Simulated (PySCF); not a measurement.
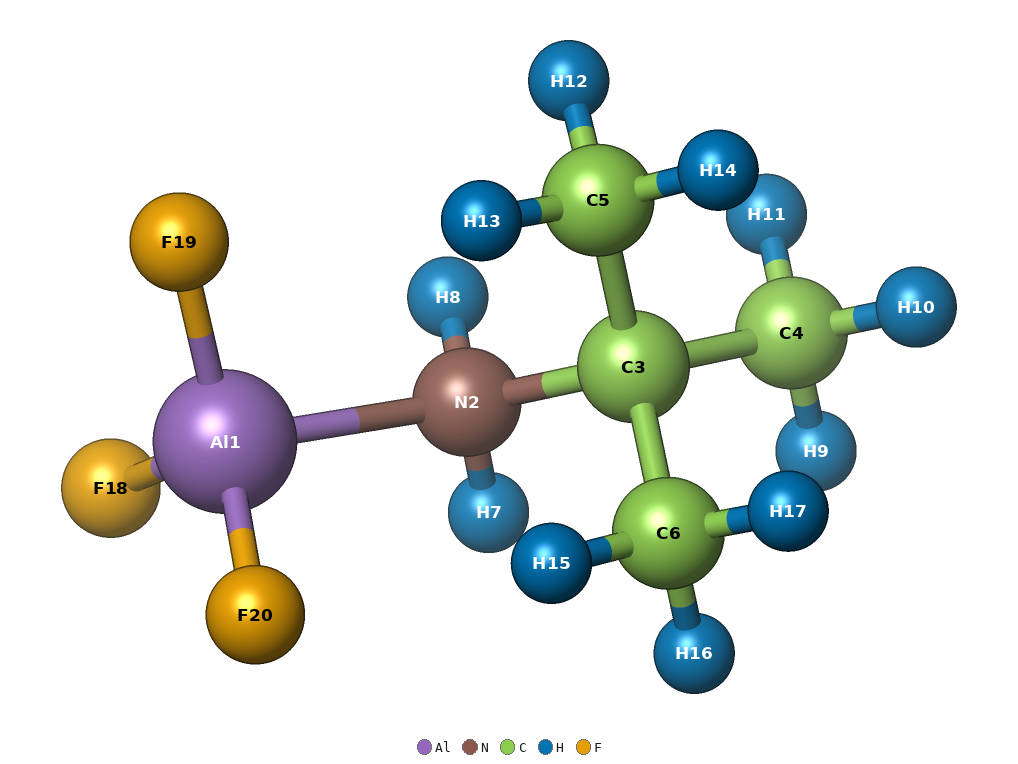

The geometry was computed by an optimisation with PBE0-D3(BJ)/def2-SVP. No frequency run is at hand to confirm it as a minimum. Properties computed with B3LYP/pcJ-1 indirect spin-spin coupling, non-relativistic, gas phase (PySCF 2.14.0). Isotopes: 27Al, 13C, 19F, 1H, 15N.

Give the spin–spin coupling constants of these pairs, with the number of bonds between them: N2/F19, F19/F20, C3/F18, C3/F19, H7/F18, H8/F18.

| pair | bonds apart | J (Hz) |
| --- | --- | --- |
| N2, F19 | 2 | −4.9 |
| F19, F20 | 2 | −83.4 |
| C3, F18 | 3 | 0.7 |
| C3, F19 | 3 | −0.9 |
| H7, F18 | 3 | −1.1 |
| H8, F18 | 3 | −1.4 |

Density functionals are unreliable for couplings to fluorine, so those rows may be far off.

The B3LYP/pcJ-1 indirect spin-spin coupling run behind this (20 atoms in its input) took 85 s (wall time) on 2 threads of AMD EPYC 7B13, with a peak memory of 1.9 GiB. The host was shared with other jobs, which can slow a run.
